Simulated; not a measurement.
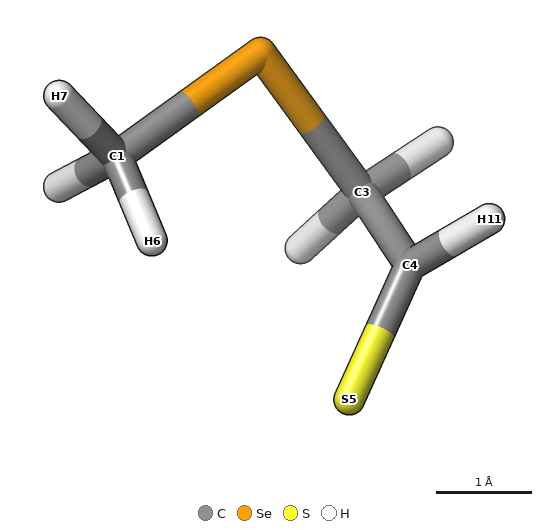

Starting structure of C3H6SSe. A stick model, seen from a free direction.

The start comes from PBE-D4/def2-SVP.

These are results of RKS PBE0-D4/def2-TZVP, not measurements.

Input
```yaml
crystal:
  periodic: [false, false, false]
  atoms:
    - {symbol: C, position_ang: [-1.377955, -0.080644, 1.102308]}
    - {symbol: Se, position_ang: [0.515257, 0.246885, 1.450852]}
    - {symbol: C, position_ang: [1.046163, 0.695407, -0.419605]}
    - {symbol: C, position_ang: [1.005751, -0.611726, -1.120893]}
    - {symbol: S, position_ang: [-0.216104, -1.117420, -2.093177]}
    - {symbol: H, position_ang: [-1.485327, -0.777124, 0.244244]}
    - {symbol: H, position_ang: [-1.789973, -0.548979, 2.016087]}
    - {symbol: H, position_ang: [-1.907505, 0.866561, 0.889405]}
    - {symbol: H, position_ang: [2.069474, 1.111199, -0.323260]}
    - {symbol: H, position_ang: [0.345676, 1.444538, -0.834408]}
    - {symbol: H, position_ang: [1.859845, -1.285697, -0.891053]}
basis:
  gaussian: {orbitals: def2-TZVP}
hamiltonian: {xc: pbe0, dispersion: d4}
relax: {f_tol: 0.005, max_steps: 150}
```

Command:
```bash
dft run in.yaml --threads 4 --pin off --events-out ev --progress --plain --max-ram 10444MiB
```

Question: What does the optimiser find from here?

Answer: After 8 accepted moves (10 points after the start) the energy has fallen by 0.060 eV. The largest force component goes from 0.76 to 0.0032 eV/Å. The line search rejected the trial steps at points 2, 9 of the run, counted from 0. H6 moves most after the best rigid fit: 0.11 Å. Largest moves by element: H 0.11 Å, S 0.10 Å, C 0.02 Å, Se 0.02 Å. Some distances before and after: Se2–C3 1.995 → 1.968 Å, C4–S5 1.641 → 1.616 Å, C1–H6 1.110 → 1.090 Å, C1–Se2 1.953 → 1.936 Å.

The structure at the end:

```xyz
11

C    -1.3687   -0.0937    1.1040
Se    0.5059    0.2548    1.4378
C     1.0342    0.6877   -0.4084
C     0.9923   -0.5950   -1.1285
S    -0.1713   -1.0507   -2.1536
H    -1.4768   -0.8507    0.3267
H    -1.7782   -0.4695    2.0412
H    -1.8803    0.8226    0.8159
H     2.0468    1.0845   -0.3149
H     0.3560    1.4342   -0.8172
H     1.8054   -1.2812   -0.8825
```

After the run, drawn alike:

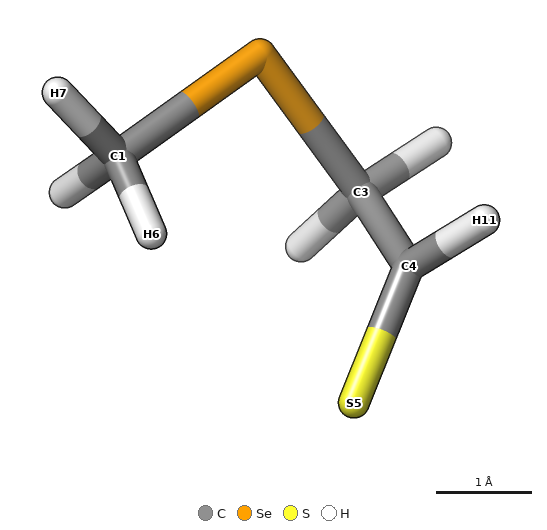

Run time: the PBE0-D4/def2-TZVP relaxation behind this (11 atoms in its input) took 55 s on 4 threads of Arm Neoverse V1. The host was shared, so the time is rough. The program was a development build.
